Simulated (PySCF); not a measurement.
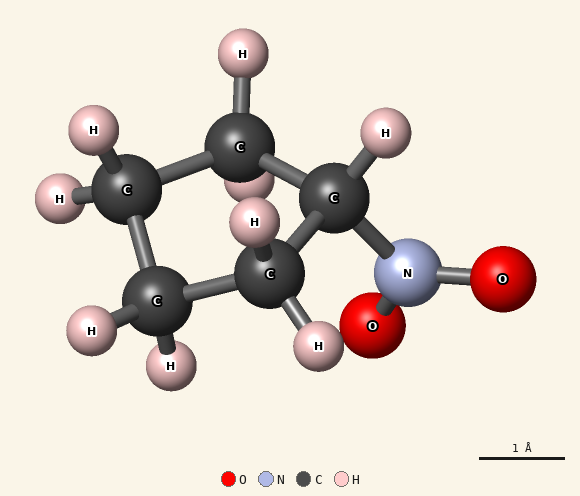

C5H9NO2, before the relaxation. A ball-and-stick model, seen from a free direction.

The start comes from GFN2-xTB. Its atoms were then displaced at random by about 0.01 Å.

Level of theory: PBE0-D3(BJ)/def2-TZVP geometry optimisation, gas phase (PySCF).

```xyz
17

O     1.5654    1.1319   -1.4091
N     1.8962    0.5136   -0.4570
O     3.0149    0.1525   -0.2523
C     0.9138    0.0864    0.5247
C     0.2571   -1.2258   -0.0227
C    -1.0095   -0.7482   -0.7266
C    -1.5263    0.3221    0.2167
C    -0.2583    1.0929    0.6293
H     1.4187   -0.0749    1.4817
H    -0.0004   -1.8672    0.8379
H     0.9367   -1.7662   -0.6524
H    -0.7451   -0.3103   -1.6814
H    -1.7416   -1.5534   -0.8951
H    -2.2839    0.9767   -0.2515
H    -2.0064   -0.1516    1.0867
H    -0.3552    1.5145    1.6456
H    -0.0926    1.9188   -0.0647
```

Where does the relaxation end?

Answer. The energy falls by 0.158 eV in 10 geometry steps. O3 moves most after the best rigid fit: 0.26 Å. Largest moves by element: O 0.26 Å, H 0.08 Å, N 0.06 Å, C 0.05 Å. Among the contacts that change: N2–C4 1.453 → 1.506 Å, O1–N2 1.182 → 1.211 Å, C4–C5 1.566 → 1.537 Å, C5–H11 1.073 → 1.091 Å. Among the angles between lasting bonds that change: N2–C4–H9 108.8° → 103.7°, O1–N2–C4 120.6° → 117.9°.

History of the run:

```csv
step,"E − E(0), eV"
0,0.0000
1,-0.1393
2,-0.1442
3,-0.1406
4,-0.1487
5,-0.1499
6,-0.1519
7,-0.1543
8,-0.1566
9,-0.1576
10,-0.1578
```

Final geometry:

```xyz
17

O     1.5968    1.0057   -1.4892
N     1.9457    0.5249   -0.4337
O     3.0936    0.3453   -0.0950
C     0.8743    0.0618    0.5172
C     0.2417   -1.2198   -0.0494
C    -1.0446   -0.7538   -0.7195
C    -1.5400    0.3339    0.2253
C    -0.2653    1.0830    0.6296
H     1.4121   -0.1130    1.4450
H     0.0076   -1.8732    0.7956
H     0.9225   -1.7664   -0.7035
H    -0.8210   -0.3279   -1.7006
H    -1.7613   -1.5653   -0.8579
H    -2.2804    0.9951   -0.2271
H    -2.0052   -0.1238    1.1041
H    -0.3185    1.5036    1.6342
H    -0.0744    1.9017   -0.0648
```

After the run, drawn alike:

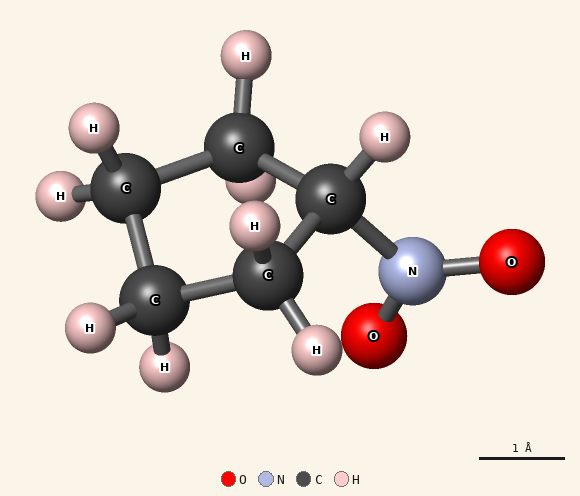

Cost: the PBE0-D3(BJ)/def2-TZVP geometry optimisation behind this (17 atoms in its input) took 22 min of wall time on 2 threads of Intel Xeon at 2.5 GHz, with a peak memory of 2 GiB. The host was shared with other jobs.
